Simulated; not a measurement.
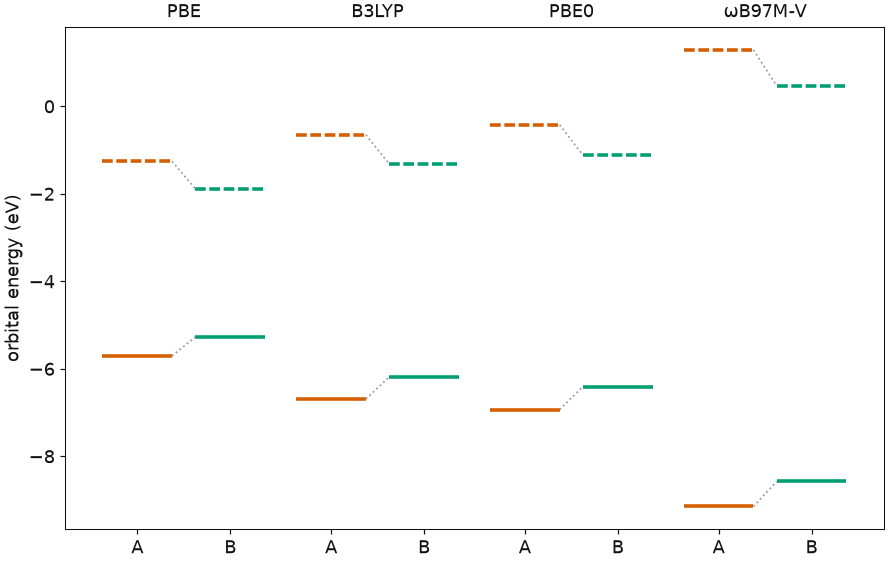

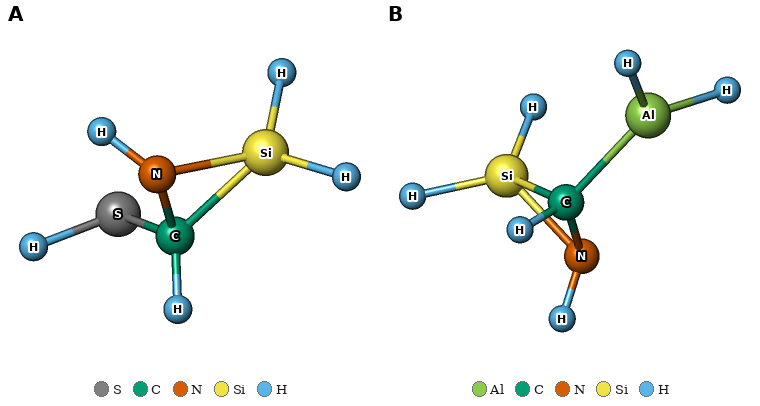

One change: A, CH₅NSSi (SMILES S[C@@H]1N[SiH2]1), becomes B, CH₆AlNSi (SMILES [AlH2][C@@H]1N[SiH2]1). SH on C is replaced by AlH₂. HOMO (solid) and LUMO (dashed) computed in def2-TZVPP at PBE0-D4/def2-TZVP geometries, both minima by their frequencies, gas phase. Empty levels above zero depend strongly on the basis.

What does the change do to HOMO and LUMO?

PBE: the HOMO rises by 0.44 eV, the LUMO falls by 0.63 eV, and the separation goes from 4.45 to 3.38 eV. B3LYP: the HOMO rises by 0.50 eV, the LUMO falls by 0.67 eV, and the separation goes from 6.04 to 4.87 eV. PBE0: the HOMO rises by 0.52 eV, the LUMO falls by 0.69 eV, and the separation goes from 6.51 to 5.29 eV. ωB97M-V: the HOMO rises by 0.57 eV, the LUMO falls by 0.82 eV, and the separation goes from 10.43 to 9.04 eV.

Do the functionals agree on the effect?

They agree on the direction for both levels; the HOMO shift lies between 0.44 and 0.57 eV and the LUMO shift between −0.82 and −0.63 eV, while the separations themselves differ by up to 6.0 eV between functionals.
